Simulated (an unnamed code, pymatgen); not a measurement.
# YSi₂Mo₂: calculated diffraction lines

Space group I4/mmm (no. 139), a = 3.9298 Å, c = 11.1149 Å.

```
site  atom    x    y       z
  4d    Mo  1/2    0     1/4
  2a     Y    0    0       0
  4e    Si  1/2  1/2  0.1071
```

A made-up structure: cell and coordinates come from a PBEsol relaxation of a made-up starting structure.

Give the powder pattern for neutrons of λ = 1.594 Å, 2θ from 5° to 90° (lines of intensity 1 or more; no thermal factor).

```tsv
2θ (°)	d (Å)	I	hkl
16.491	5.5574	3.3	002
33.336	2.7787	10.9	004
34.393	2.6958	28.3	103
37.407	2.4854	100.0	112
47.860	1.9649	53.1	200
47.860	1.9649	21.1	114
48.650	1.9349	29.8	105
50.964	1.8525	1.6	202
50.965	1.8525	3.2	006
59.575	1.6043	16.1	204
60.256	1.5879	21.7	213
62.272	1.5414	20.6	116
65.553	1.4722	4.5	107
70.008	1.3894	29.6	220
70.010	1.3894	11.8	008
70.634	1.3787	33.8	215
72.498	1.3479	7.7	206
79.784	1.2427	10.9	224
80.382	1.2350	7.4	303
82.170	1.2128	59.8	312
85.136	1.1782	6.5	217
89.265	1.1344	18.1	314
89.266	1.1344	36.3	208
89.854	1.1286	13.1	305
```

The strongest lines are 112 at 37.41°, 312 at 82.17° and 200 at 47.86°. These are simulated lines (pymatgen; kinematic powder neutron diffraction, constant wavelength, bound coherent scattering lengths of natural elements, Lorentz factor 1/(sin² θ cos θ), nuclear scattering alone).

Intensity goes as |F|² × multiplicity × Lorentz factor, with F = Σ b exp(−B s²) × Σ exp 2πi(hx + ky + lz) over the elements, s = sin θ/λ (b in fm):

| hkl | s (Å⁻¹) | Mo: b·T × phase sum | Y: b·T × phase sum | Si: b·T × phase sum | abs F | m | L | I |
| --- | --- | --- | --- | --- | --- | --- | --- | --- |
| 112 | 0.201 | 6.71 × (4.00) | 7.75 × (2.00) | 4.15 × (0.89) | 46.1 | 8 | 10.3 | 100.0 |
| 107 | 0.340 | 6.71 × (0.00) | 7.75 × (2.00) | 4.15 × (0.00) | 15.5 | 8 | 4.1 | 4.5 |
| 202 | 0.270 | 6.71 × (-4.00) | 7.75 × (2.00) | 4.15 × (0.89) | 7.7 | 8 | 6.0 | 1.6 |

For 112, |F| is 78 % of what all atoms in phase would give; for 202 it is 13 %.

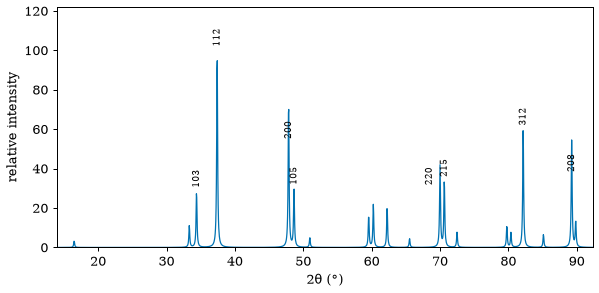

The lines, drawn with a common width; the strongest carry their indices.

Run times and hardware (YSi2Mo2), all on 4 threads of Arm Neoverse V2, shared host:

| program | run | level | atoms | k-mesh | cutoff | wall time |
| --- | --- | --- | --- | --- | --- | --- |
| pymatgen | neutron powder pattern | – | – | – | – | 0.96 s |
| unnamed code | cell relaxation | PBEsol | 5 | 9×9×9 | 420 eV | 16 s |

[Logs are printed without paths, hosts, clocks, repeated set-up lines and the standing remarks that a program may print on its own settings, such as how far it seeks lower states.]

[A formula made up here can match a known compound.]
